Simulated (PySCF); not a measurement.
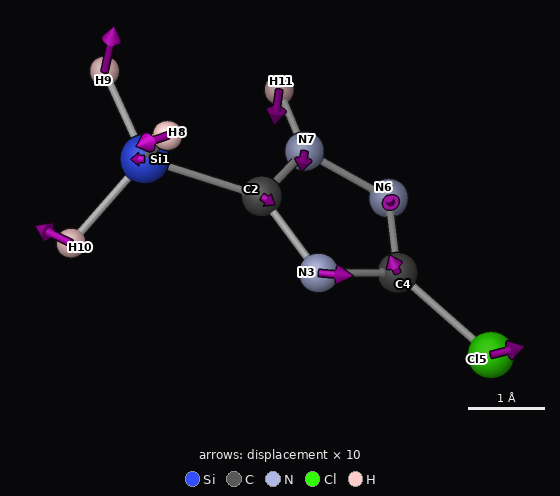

A relaxation of C₂H₄ClN₃Si. The starting structure is drawn; purple arrows show the displacements, 10 times their true length. The two geometries are superimposed by the best rigid fit.

A ball-and-stick model, seen from a free direction.

The start comes from GFN2-xTB. Its atoms were then displaced at random by about 0.01 Å.

Method: PBE0-D3(BJ)/def2-SVP geometry optimisation, gas phase in PySCF 2.14.0, density-fitted response routines. 

Q: Atoms of which element are displaced furthest, and by how much?

A: Hydrogen: up to 0.078 Å, against 0.052 Å for chlorine.

Q: What did the optimiser do to the structure, and how much energy did it gain?

A: After 8 geometry steps the energy has fallen by 13.4 kJ/mol. H9 moves most after the best rigid fit: 0.078 Å. Largest moves by element: H 0.078 Å, Cl 0.052 Å, N 0.050 Å, C 0.030 Å, Si 0.020 Å. Some distances before and after: C4–Cl5 1.651 → 1.703 Å, N3–C4 1.391 → 1.346 Å, Si1–H8 1.451 → 1.488 Å, Si1–C2 1.850 → 1.881 Å. Bond angles that change, for instance: N3–C4–N6 111.5° → 115.5°, Cl5–C4–N6 125.0° → 121.6°, C4–N6–N7 104.6° → 101.7°. Cost: 60 s on 1 thread of Arm Neoverse V1 (shared host).
